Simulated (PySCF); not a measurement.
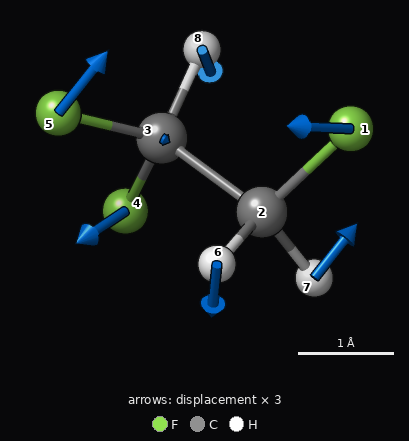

A relaxation of C2H3F3. The starting structure is drawn; blue arrows show the displacements, 3 times their true length. The two geometries are superimposed by the best rigid fit.

Style: ball-and-stick. Shown from a free direction.

The start comes from GFN2-xTB. Its atoms were then displaced at random by about 0.01 Å.

Method: PySCF, PBE0-D3(BJ)/def2-SVP geometry optimisation, gas phase. 

Describe the change and its energy.

Answer. Over 8 geometry steps the energy falls by 10.9 kJ/mol. The largest move after the best rigid fit is that of F1, 0.32 Å. By element the largest moves are F 0.32 Å, H 0.29 Å, C 0.04 Å. Near-neighbour distances that change, for instance: C2–C3 1.544 → 1.510 Å, F1–C2 1.396 → 1.363 Å, C3–F4 1.331 → 1.351 Å, C3–H8 1.086 → 1.105 Å. Bond angles that change, for instance: F1–C2–H7 107.3° → 110.0°, F1–C2–H6 107.7° → 110.2°, C2–C3–H8 110.1° → 112.3°. Among other motions, groups turn about C2–C3 by about 30°. The run took 17 s on 1 thread of Arm Neoverse V1, with other jobs on the host.
